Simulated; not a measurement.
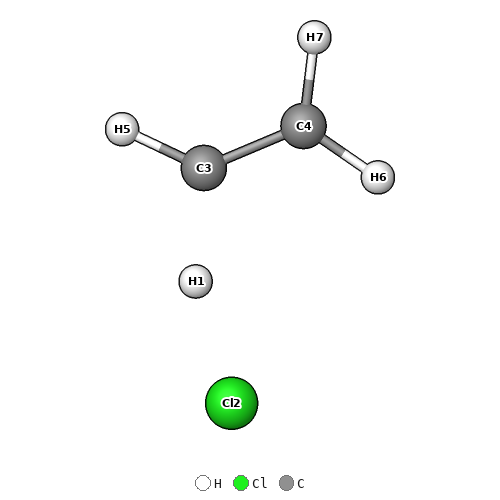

The system is the reacting system C2H4Cl (fragments ClH + C₂H₃ where the first distance is long, C₂H₄Cl where the second is long), spin multiplicity 2; the picture shows the reference structure. The first coordinate is: distance H1–C3 (bond that forms); the second: distance H1–Cl2 (bond that breaks). Relaxed at each point: all other coordinates. The scan uses a 10 × 10 grid. Points are written as (first, second). Energies are in kcal/mol, from a guessed transition structure relaxed with its forming and breaking bonds held. Energies and slopes of some neighbouring points disagree (a jump in structure or state, or too coarse a mesh). Computed with UKS PBE0-D4/def2-SVP.

Its coordinates:

| atom | x (Å) | y (Å) | z (Å) |
| --- | --- | --- | --- |
| H | -1.2025 | -0.3555 | -0.3396 |
| Cl | -2.1513 | -1.7200 | 0.2187 |
| C | 0.0185 | 0.2633 | -0.5582 |
| C | 0.8354 | 0.3773 | 0.4689 |
| H | 0.1181 | 0.5694 | -1.6033 |
| H | 0.5902 | -0.0395 | 1.4499 |
| H | 1.7916 | 0.9051 | 0.3636 |

Range: distance H1–C3 (bond that forms) from 0.963 to 2.763 Å; distance H1–Cl2 (bond that breaks) from 1.197 to 2.997 Å.

Q: What landscape does the calculation give?

A: The lowest grid point is at (1.078 Å, 2.997 Å), −33 kcal/mol from a guessed transition structure relaxed with its forming and breaking bonds held. It lies at the edge of the scanned range, so the true minimum may lie outside. Some other grid points that lie below all their computed neighbours, which need not make them true minima: (1.078 Å, 2.281 Å) (0.06 kcal/mol higher); (1.826 Å, 1.312 Å) (31 kcal/mol higher). The highest grid point, (0.963 Å, 1.197 Å), lies 102 kcal/mol above the lowest.

```csv
"second ↓, first →",0.963,1.078,1.238,1.419,1.616,1.826,2.047,2.278,2.517,2.763
2.997,−24,−33,−15,−1,8,13,12,10,9,9
2.751,−13,−24,−23,−10,3,11,12,10,10,9
2.512,−20,−31,−27,−12,4,12,12,11,10,10
2.281,−24,−33,−26,−8,8,15,14,13,12,11
2.060,−20,−27,−18,7,25,40,51,59,63,67
1.850,−8,−10,−8,4,18,29,37,42,45,47
1.653,10,−6,−8,−1,8,15,20,23,25,26
1.472,20,2,−5,−4,0,3,5,7,8,9
1.312,41,18,5,0,−2,−2,−2,−1,−1,0
1.197,69,42,22,12,7,4,3,3,3,3
```

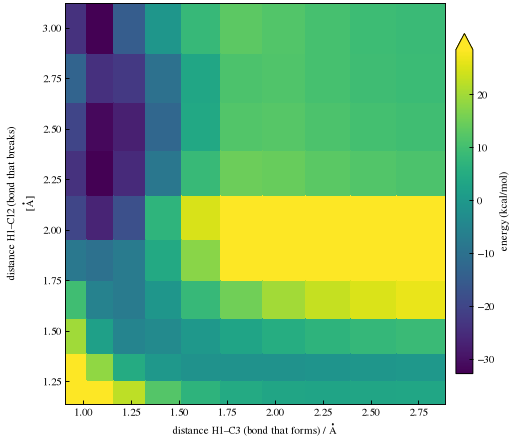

In the figure: one coloured cell a grid point, one colour for all values above the top of the scale.

Time for the 100 points that were run: 66 min on 1 thread of Arm Neoverse N1, with other jobs on the host.
